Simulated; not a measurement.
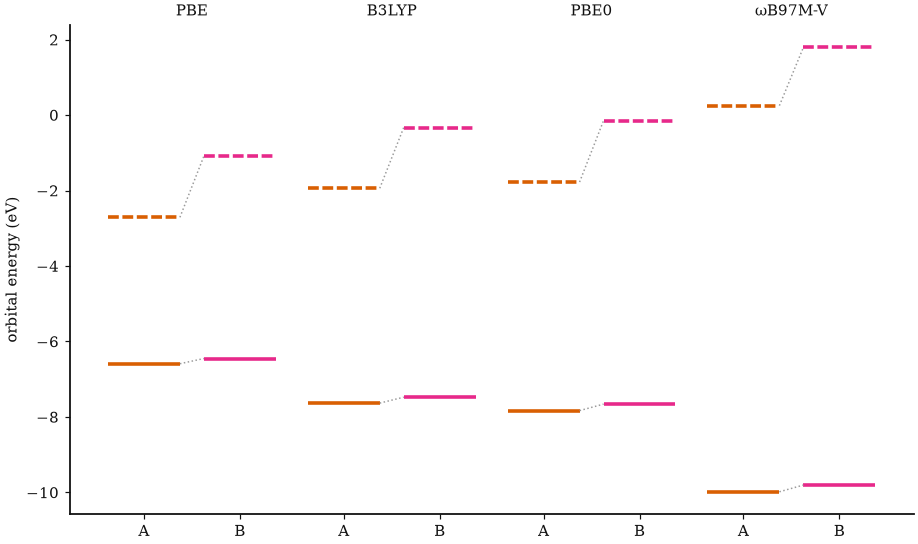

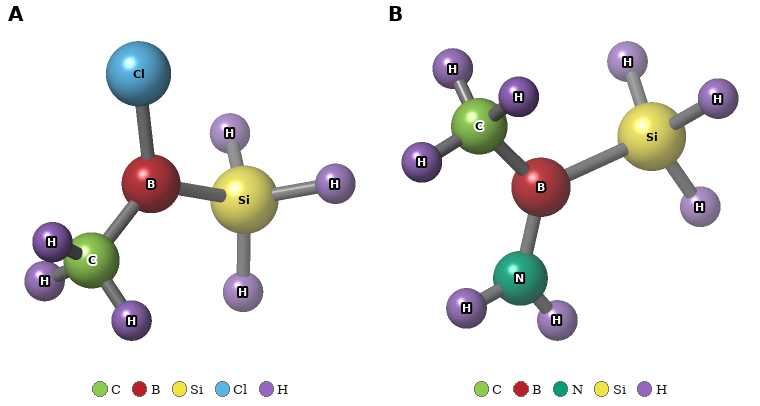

One change: A, CH₆BClSi (SMILES CB([SiH3])Cl), becomes B, CH₈BNSi (SMILES CB(N)[SiH3]). Cl on B is replaced by NH₂. HOMO (solid) and LUMO (dashed) computed in def2-TZVPP at PBE0-D4/def2-TZVP geometries, both minima by their frequencies, gas phase. Empty levels above zero depend strongly on the basis.

Q: What does the change do to HOMO and LUMO?

A: PBE: the HOMO rises by 0.14 eV, the LUMO rises by 1.62 eV, and the separation goes from 3.88 to 5.36 eV. B3LYP: the HOMO rises by 0.16 eV, the LUMO rises by 1.61 eV, and the separation goes from 5.69 to 7.15 eV. PBE0: the HOMO rises by 0.17 eV, the LUMO rises by 1.63 eV, and the separation goes from 6.06 to 7.51 eV. ωB97M-V: the HOMO rises by 0.18 eV, the LUMO rises by 1.54 eV, and the separation goes from 10.23 to 11.60 eV.

Q: Do the functionals agree on the effect?

A: They agree on the direction for both levels; the HOMO shift lies between 0.14 and 0.18 eV and the LUMO shift between 1.54 and 1.63 eV, while the separations themselves differ by up to 6.4 eV between functionals.
